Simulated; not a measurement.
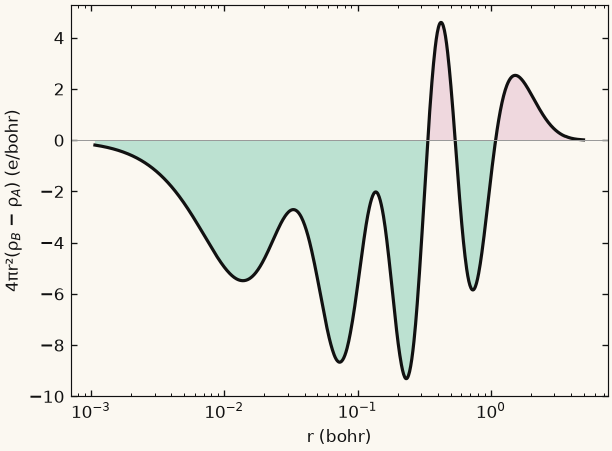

Two nuclei with the same 46 electrons, [Kr] 4d10, were computed: Ag⁺; Sn⁴⁺. The calculation used the in-house radial solver at this level: non-relativistic Kohn-Sham, exchange-only B88, spin-polarised, spherical densities, point nucleus.

The plot shows the radial density of run B less that of run A; on the logarithmic r axis, areas aren't charges.

Which run is A and which is B? Where does the charge move?

A is Sn⁴⁺; B is Ag⁺. B holds 3.7 electrons more than A where the difference is positive (most at r = 0.42 bohr) and 3.7 electrons fewer where it is negative (most at r = 0.23 bohr), with no net change. The larger nuclear charge draws every shell in.

Cost: of two timed runs behind this, the shorter took 0.29 s of wall time and the longer 0.31 s, on one thread (processor not recorded).
